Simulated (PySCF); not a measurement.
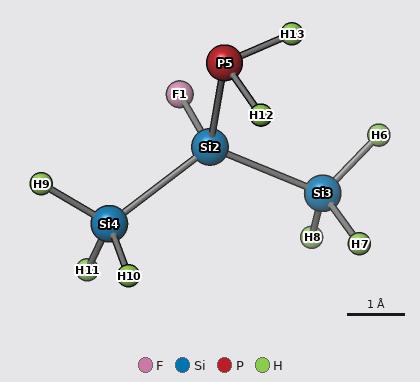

*The starting structure (ball-and-stick view, seen at a tilt; atoms are numbered from 1 in the order of the input).*

Bond lengths as drawn: F–Si 1.64 Å, H–P 1.38 to 1.40 Å, H–Si 1.45 to 1.49 Å, P–Si 2.26 Å and Si–Si 2.31 to 2.33 Å.

**Run report: Si3PH8F, geometry relaxation**

The run: geometry relaxation of Si3PH8F, SMILES F[Si]([SiH3])([SiH3])P. Method and program: PBE0-D3(BJ)/def2-SVP geometry optimisation, gas phase (PySCF 2.14.0).

**Input**
```
{"job": {"xc": "PBE0", "basis": "def2-SVP", "d3": "d3bj", "grid": 1, "shake": 0.01, "kind": "geom"}, "charge": 0, "multiplicity": 1}
F      0.292330    -0.338500    -2.081760
Si    -0.086130    -0.000580    -0.518160
Si     2.000900     0.469790     0.404110
Si    -1.367400    -1.798990     0.160940
P     -1.428170     1.810660    -0.716640
H      2.700780     1.615740    -0.213030
H      1.886510     0.789640     1.837270
H      2.928500    -0.678090     0.297670
H     -2.633910    -1.975990    -0.587840
H     -1.785570    -1.639420     1.580650
H     -0.644080    -3.049090     0.072300
H     -1.431110     2.044530     0.664950
H     -0.426840     2.733410    -0.910800
```

The first line tells a small driver script what to run in PySCF; the rest is the geometry in Å.

Run on 1 CPU thread, shared host.

Launch command:
```bash
OMP_NUM_THREADS=1 python <driver script> task.json out
```

**Output**
```
step   0  E = -1313.47856762  max force = 0.019744
step   1  E = -1313.48592694  max force = 0.003956
step   2  E = -1313.48632071  max force = 0.002776
step   3  E = -1313.48663846  max force = 0.001269
step   4  E = -1313.48672409  max force = 0.000903
step   5  E = -1313.48676416  max force = 0.000601
step   6  E = -1313.48677639  max force = 0.000363
optimisation converged
```

**Trajectory as extended XYZ (Å, eV, eV/Å), 7 frames, from step=0 to step=6**
```
13
Properties=species:S:1:pos:R:3:forces:R:3 step=0 energy=-35741.57233
F     0.2923   -0.3385   -2.0818    0.0757  -0.1332  -0.2207
Si   -0.0861   -0.0006   -0.5182    0.0993   0.5229  -0.7526
Si    2.0009    0.4698    0.4041    0.1841  -0.1814   0.3007
Si   -1.3674   -1.7990    0.1609   -0.6214   0.1760   0.6416
P    -1.4282    1.8107   -0.7166   -0.9837  -0.7914  -0.1690
H     2.7008    1.6157   -0.2130   -0.1054   0.2972  -0.3444
H     1.8865    0.7896    1.8373   -0.1590   0.0793   0.4660
H     2.9285   -0.6781    0.2977    0.0886  -0.3428  -0.0783
H    -2.6339   -1.9760   -0.5878   -0.1067   0.1982  -0.3398
H    -1.7856   -1.6394    1.5807    0.0520   0.1178   0.2141
H    -0.6441   -3.0491    0.0723    0.6156  -0.7543  -0.1151
H    -1.4311    2.0445    0.6650   -0.1544   0.0568   0.6925
H    -0.4268    2.7334   -0.9108    1.0153   0.7548  -0.2949
13
Properties=species:S:1:pos:R:3:forces:R:3 step=1 energy=-35741.77259
F     0.2847   -0.3192   -2.1848   -0.0336   0.0216   0.1246
Si   -0.0901    0.0331   -0.6175    0.0928  -0.1128  -0.2034
Si    1.9696    0.4123    0.4356   -0.0536   0.0515  -0.0131
Si   -1.3150   -1.7920    0.2086   -0.0188   0.0758   0.0159
P    -1.4566    1.8373   -0.7298    0.1014   0.1677   0.1329
H     2.5990    1.5881   -0.2357    0.0730   0.0282   0.0115
H     1.7792    0.7162    1.8848   -0.0516   0.0267   0.0406
H     2.8635   -0.7763    0.3145    0.0254  -0.0411  -0.0287
H    -2.5642   -1.8945   -0.6001   -0.0610  -0.0697  -0.0071
H    -1.6743   -1.5641    1.6407   -0.0079   0.0369   0.0374
H    -0.5365   -3.0619    0.1105    0.0324  -0.0041  -0.0353
H    -1.4609    2.0246    0.6940   -0.0024  -0.0661  -0.0858
H    -0.3908    2.7805   -0.9304   -0.0960  -0.1145   0.0105
13
Properties=species:S:1:pos:R:3:forces:R:3 step=2 energy=-35741.78330
F     0.2833   -0.3190   -2.2038   -0.0182   0.0039   0.0576
Si   -0.0878    0.0309   -0.6384    0.0425  -0.0677  -0.1427
Si    1.9635    0.4180    0.4297   -0.0130   0.0247   0.0066
Si   -1.3179   -1.7833    0.2044   -0.0261   0.0316   0.0191
P    -1.4508    1.8381   -0.7227    0.0147   0.0566   0.0358
H     2.6166    1.5948   -0.2231    0.0226  -0.0099   0.0205
H     1.7420    0.7211    1.8776   -0.0293   0.0068  -0.0048
H     2.8570   -0.7754    0.3175    0.0022   0.0022  -0.0042
H    -2.5790   -1.9140   -0.5880    0.0025  -0.0320   0.0183
H    -1.6632   -1.5361    1.6395    0.0054   0.0188  -0.0059
H    -0.5288   -3.0481    0.1090    0.0103  -0.0012  -0.0113
H    -1.4453    1.9867    0.7012    0.0023  -0.0275   0.0014
H    -0.3821    2.7704   -0.9124   -0.0161  -0.0064   0.0096
13
Properties=species:S:1:pos:R:3:forces:R:3 step=3 energy=-35741.79195
F     0.2802   -0.3207   -2.2508   -0.0075  -0.0107  -0.0236
Si   -0.0837    0.0259   -0.6875   -0.0205   0.0226  -0.0403
Si    1.9459    0.4217    0.4177    0.0125  -0.0269   0.0144
Si   -1.3139   -1.7685    0.1962    0.0180  -0.0271   0.0119
P    -1.4394    1.8424   -0.7109   -0.0514  -0.0392  -0.0449
H     2.6369    1.5988   -0.1952   -0.0192  -0.0129   0.0036
H     1.6588    0.7214    1.8563   -0.0035  -0.0094  -0.0180
H     2.8412   -0.7743    0.3320   -0.0033   0.0210   0.0230
H    -2.5931   -1.9469   -0.5577    0.0230   0.0123   0.0083
H    -1.6276   -1.4780    1.6313    0.0113   0.0009  -0.0158
H    -0.5112   -3.0273    0.1139   -0.0107   0.0013   0.0176
H    -1.4163    1.9166    0.7164    0.0042   0.0028   0.0489
H    -0.3704    2.7730   -0.8712    0.0471   0.0653   0.0151
13
Properties=species:S:1:pos:R:3:forces:R:3 step=4 energy=-35741.79428
F     0.2757   -0.3197   -2.2824   -0.0095  -0.0063  -0.0309
Si   -0.0822    0.0245   -0.7184   -0.0279   0.0464   0.0002
Si    1.9339    0.4189    0.4110    0.0164  -0.0339   0.0054
Si   -1.3043   -1.7621    0.1914    0.0273  -0.0344   0.0035
P    -1.4344    1.8459   -0.7063   -0.0297  -0.0360  -0.0426
H     2.6386    1.5979   -0.1811   -0.0199  -0.0052  -0.0037
H     1.6092    0.7161    1.8420    0.0025  -0.0090  -0.0106
H     2.8337   -0.7748    0.3467   -0.0028   0.0167   0.0230
H    -2.5927   -1.9595   -0.5408    0.0159   0.0177   0.0005
H    -1.5988   -1.4452    1.6248    0.0080  -0.0033  -0.0101
H    -0.4989   -3.0199    0.1216   -0.0107   0.0014   0.0191
H    -1.4062    1.8786    0.7235   -0.0020   0.0044   0.0309
H    -0.3662    2.7833   -0.8414    0.0326   0.0414   0.0153
13
Properties=species:S:1:pos:R:3:forces:R:3 step=5 energy=-35741.79537
F     0.2684   -0.3143   -2.3098   -0.0117   0.0031  -0.0142
Si   -0.0820    0.0260   -0.7435   -0.0126   0.0309   0.0191
Si    1.9243    0.4138    0.4052    0.0100  -0.0159  -0.0071
Si   -1.2905   -1.7591    0.1869    0.0191  -0.0182  -0.0040
P    -1.4325    1.8496   -0.7045    0.0088  -0.0105  -0.0163
H     2.6341    1.5959   -0.1730   -0.0066   0.0024  -0.0043
H     1.5707    0.7092    1.8293    0.0018  -0.0024   0.0005
H     2.8298   -0.7755    0.3626   -0.0011   0.0039   0.0102
H    -2.5854   -1.9656   -0.5294    0.0015   0.0075  -0.0038
H    -1.5701   -1.4217    1.6181    0.0013  -0.0030  -0.0001
H    -0.4855   -3.0174    0.1306   -0.0028   0.0005   0.0084
H    -1.4094    1.8487    0.7271   -0.0100   0.0005   0.0019
H    -0.3643    2.7945   -0.8092    0.0023   0.0013   0.0098
13
Properties=species:S:1:pos:R:3:forces:R:3 step=6 energy=-35741.79570
F     0.2638   -0.3084   -2.3164   -0.0094   0.0057  -0.0025
Si   -0.0826    0.0287   -0.7481    0.0009   0.0061   0.0151
Si    1.9231    0.4123    0.4032    0.0027   0.0007  -0.0088
Si   -1.2831   -1.7605    0.1851    0.0068  -0.0023  -0.0030
P    -1.4340    1.8509   -0.7055    0.0187   0.0029  -0.0018
H     2.6316    1.5955   -0.1741    0.0017   0.0027  -0.0015
H     1.5647    0.7077    1.8259    0.0000   0.0018   0.0030
H     2.8304   -0.7754    0.3676   -0.0005  -0.0023   0.0006
H    -2.5789   -1.9670   -0.5292   -0.0026  -0.0013  -0.0027
H    -1.5607   -1.4202    1.6159   -0.0015  -0.0018   0.0022
H    -0.4782   -3.0186    0.1331    0.0024  -0.0001  -0.0003
H    -1.4233    1.8409    0.7266   -0.0109  -0.0027  -0.0068
H    -0.3654    2.7981   -0.7935   -0.0084  -0.0096   0.0063
```

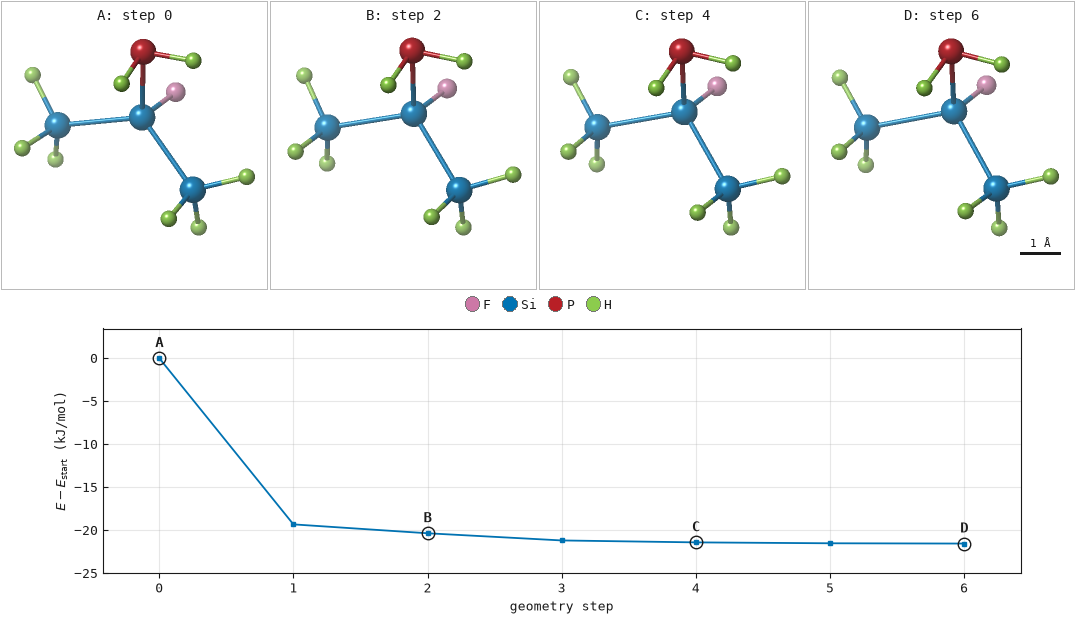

*Frames of the relaxation (ball-and-stick view, seen at a tilt) above the curves, on which the letters mark them (steps are counted from 0).*

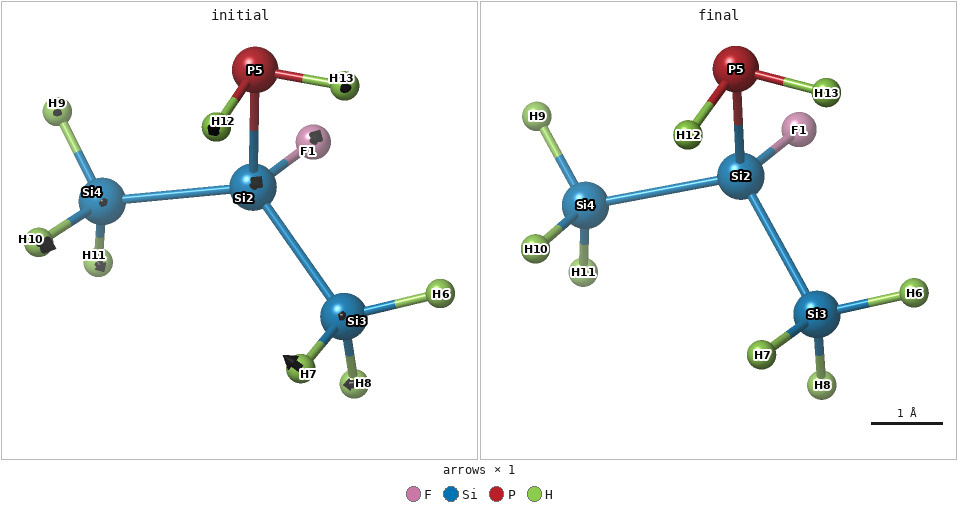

*Before (left) and after (right) the relaxation, at one scale (ball-and-stick view, seen at a tilt). The black arrows give the displacements, at true length.*

Over 6 geometry steps the energy falls by 21.6 kJ/mol. The largest force component goes from 1 to 0.019 eV/Å. The largest moves after the best rigid fit, 0.33 Å, are those of H7 and H10. By element the largest moves are H 0.33 Å, F 0.24 Å, Si 0.23 Å, P 0.04 Å. Distances before and after: P5–H13 1.375 → 1.431 Å, Si4–H11 1.447 → 1.495 Å, Si2–Si4 2.310 → 2.348 Å, P5–H12 1.401 → 1.432 Å. Among the angles that change: Si3–Si2–Si4 122.5° → 111.5°, F1–Si2–Si3 102.2° → 108.8°, F1–Si2–P5 102.6° → 108.0°. (Atoms are counted from 1 in the order of the input.)

**Summary**

- outcome: converged
- total energy: −1313.486776 hartree
- dipole moment: 1.65 D
- point group: C1
- wall time: 53 s
- peak memory: 0.54 GiB

Hardware used: one thread of Arm Neoverse V1. The machine was shared with other jobs.
